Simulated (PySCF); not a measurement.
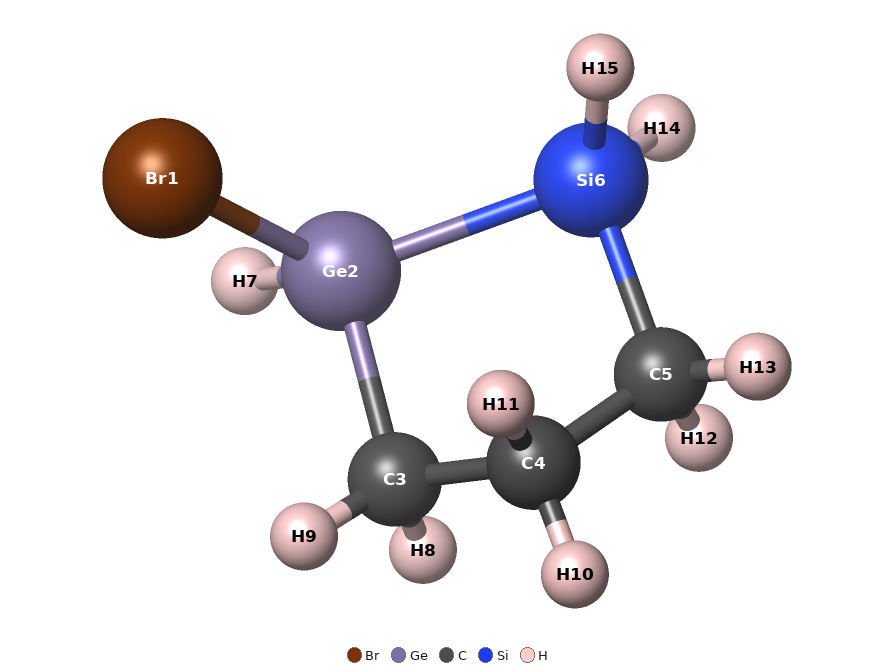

Computed geometry: GFN2-xTB optimisation. No frequency run is at hand to confirm it as a minimum. Method: B3LYP/pcJ-1 (pcSseg-1 on Br) (pcSseg-1 on Ge) indirect spin-spin coupling, non-relativistic, gas phase (PySCF 2.14.0). Isotopes: 13C, 1H, 29Si.

Give the spin–spin coupling constants of these pairs, with the number of bonds between them: Si6/H15, Si6/H14, C3/Si6, Si6/H13, Si6/H12, Si6/H11, Si6/H9, Si6/H8.

```tsv
pair	bonds apart	J (Hz)
Si6, H15	1	−233.5
Si6, H14	1	−222.5
C3, Si6	2	−10.2
Si6, H13	2	4.0
Si6, H12	2	4.0
Si6, H11	3	−3.6
Si6, H9	3	−4.2
Si6, H8	3	0.9
```

The geometry is semi-empirical. Around Br, Ge, Si such bond lengths and angles can be off by a tenth of an ångström or more and by several degrees, and values that hang on the shape move with them.

Cost: the PySCF run behind this (15 atoms in its input) took 4 min (wall time) on one thread of Intel Xeon at 2.5 GHz, with a peak memory of 1.3 GiB. The host was shared with other jobs.
